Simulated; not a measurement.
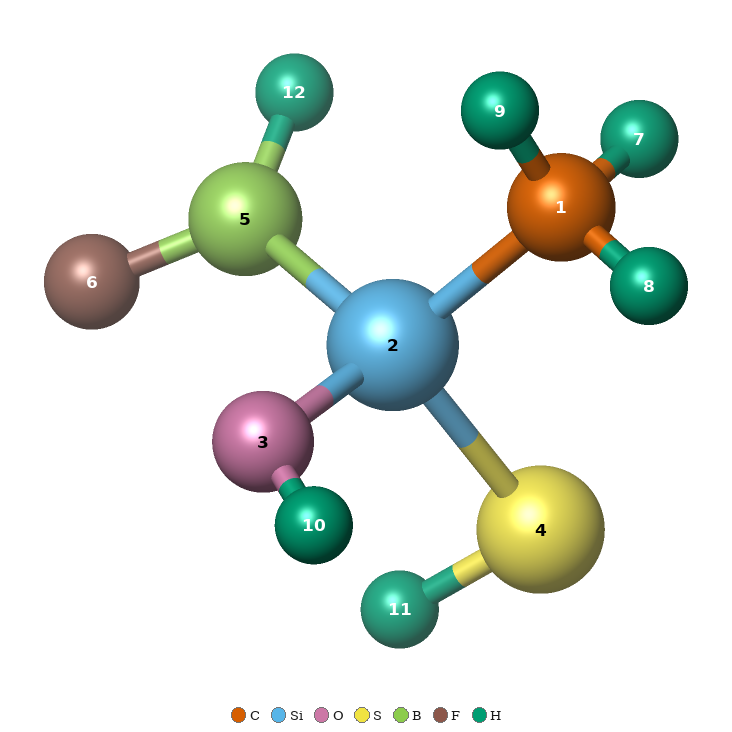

The atoms are numbered. The computed structure is the end point of a PBE0-D4/def2-TZVP optimisation. No frequency run is at hand to confirm it as a minimum.

Which atoms are bonded, and how long are the bonds?

| bond | length (Å) | order |
| --- | --- | --- |
| C1–Si2 | 1.863 | single |
| C1–H7 | 1.093 | single |
| C1–H8 | 1.093 | single |
| C1–H9 | 1.093 | single |
| Si2–O3 | 1.647 | single |
| Si2–S4 | 2.156 | single |
| Si2–B5 | 2.026 | single |
| O3–H10 | 0.959 | single |
| S4–H11 | 1.344 | single |
| B5–F6 | 1.322 | single |
| B5–H12 | 1.204 | single |

Timing: the PBE0-D4/def2-TZVP relaxation behind this took 25 s on one NVIDIA H100 GPU, with 2 threads of AMD EPYC 7R13. Shared host and GPU; development build.
